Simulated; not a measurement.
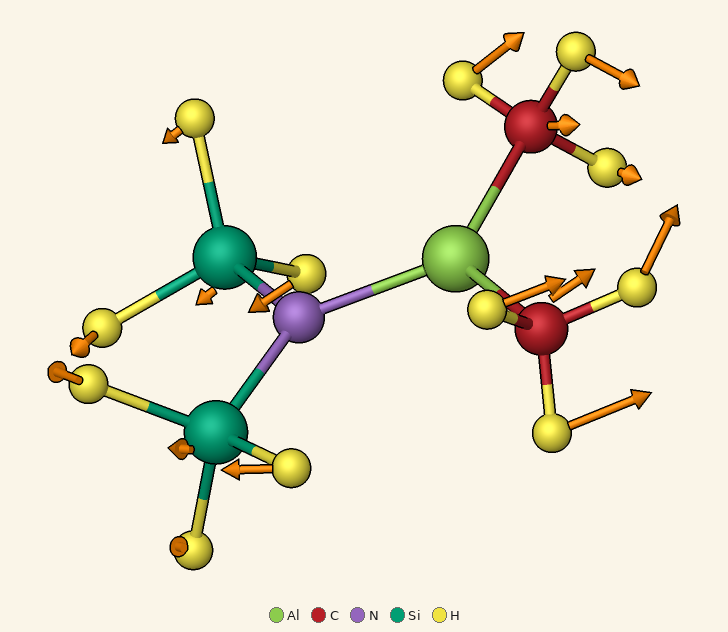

The arrows show one normal mode. Harmonic vibrations computed with RKS PBE0-D4/def2-TZVP at a stationary point of the same level. It is a saddle point of order 1.

At what wavenumber does it lie?

Answer. 164 cm⁻¹; it is mode 8 of 48 counted from the lowest.

Timing: the PBE0-D4/def2-TZVP vibrational analysis behind this (18 atoms in its input) took 2.4 min (wall time) on one NVIDIA H100 GPU, with 4 threads of AMD EPYC 7R13. The host and GPU were shared, and the program was a development build.
